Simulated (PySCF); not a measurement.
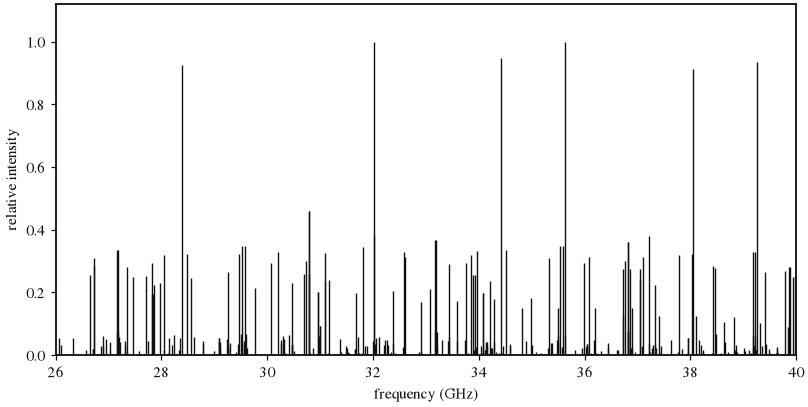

Simulated rotational absorption lines between 26 and 40 GHz at 5 K: rigid rotor with the equilibrium constants and dipole of one optimised conformer (PBE0-D3(BJ)/def2-SVP, PySCF), commonest isotopes; no centrifugal distortion, hyperfine structure, internal rotation or nuclear-spin weights; lines within 1 MHz of each other are summed.

> Which molecule gives this spectrum?
A. C₄H₇NSi, SMILES N[SiH]1C=CC=C1
B. C₄H₉F (1-fluorobutane), SMILES CCCCF
C. CH₈ClPSi₂, SMILES [SiH3]C[Si@H](P)Cl

Option C. Rotational constants A, B, C = 1.812, 1.381, 0.9553 GHz, |μa|, |μb|, |μc| = 0.46, 0.47, 0.91 D.

Caveats: coarse grid, loose stop and no frequency check, small forces are noise and the end may be a saddle.

Run times: 3 timed runs behind this (PBE0-D3(BJ)/def2-SVP geometry optimisation; inputs of 13 to 14 atoms) needed 29 s to 1.7 min of wall time each, on one thread of Arm Neoverse N1. The hosts were shared with other jobs.
